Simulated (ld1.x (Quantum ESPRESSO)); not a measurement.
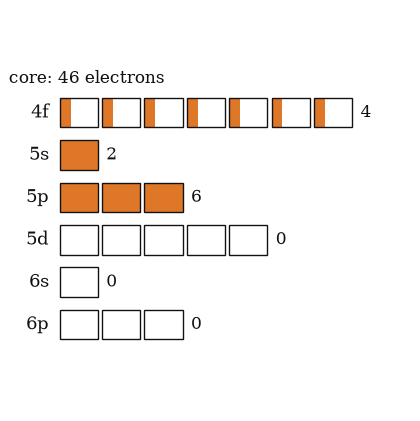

**Figure 1.** The valence shells of the reference configuration: a box for each of the 2l + 1 orbitals, shaded by the share of the shell that is filled, with the electron count at the right. The shells are those of the unaltered input.

Run report: Pm, pseudopotential generation

System: promethium (Pm, Z = 61), core [Kr] 4d10, reference valence 4f4 5s2 5p6 5d0 6s0 6p0 (an ion of charge +3), valence charge 15. (This line and the method describe the unaltered input from which the odd one was made.)
Method: TM semilocal potential, LDA (PZ), scalar-relativistic, made with ld1.x (Quantum ESPRESSO) 7.5.

**Input**
```
 &input
   title='Pm', zed=61., rel=1, dft='PZ', iswitch=3,
   config='[Xe] 4f4 5d0 6s0 6p0',
   nld=4, rlderiv=2.95, eminld=-7.0, emaxld=5.0, deld=0.02
 /
 &inputp
   pseudotype=1, tm=.true., lloc=0,
   nlcc=.true., rcore=1.45,
   file_pseudopw='Pm.pp', file_wfcaegen='ae.wfc', file_wfcncgen='nc.wfc'
 /
4
5P  2  1   6.00   0.00  2.70  2.70  0.0
7D  3  2   0.00   0.00  2.60  2.60  0.0
4F  4  3   4.00   0.00  1.45  1.45  0.0
5S  1  0   2.00   0.00  1.50  1.50  0.0
 &test
   configts(1)='4f4 5s2 5p6 5d0 6s0 6p0'
 /
```

Hardware: 1 CPU thread, shared host.

Run as:
```bash
ld1.x < Pm.in > Pm.out
```

**The program's output**
```
     Program LD1 v.7.5

 %%%%%%%%%%%%%%%%%%%%%%%%%%%%%%%%%%%%%%%%%%%%%%%%%%%%%%%%%%%%%%%%%%%%%%%%%%%%%%
     Error in routine ld1_setup (2):
     no all electron for this ps
 %%%%%%%%%%%%%%%%%%%%%%%%%%%%%%%%%%%%%%%%%%%%%%%%%%%%%%%%%%%%%%%%%%%%%%%%%%%%%%

     stopping ...
```

**Outcome**

| quantity | value |
| --- | --- |
| outcome | refused by the program |

**What went wrong**

This input holds a deliberate fault: label 5D replaced by a shell that config does not hold. The generator stopped with the message “ld1_setup: no all electron for this ps”.

Cost: the run behind this lasted 0.66 s of wall time on one thread (processor not recorded).
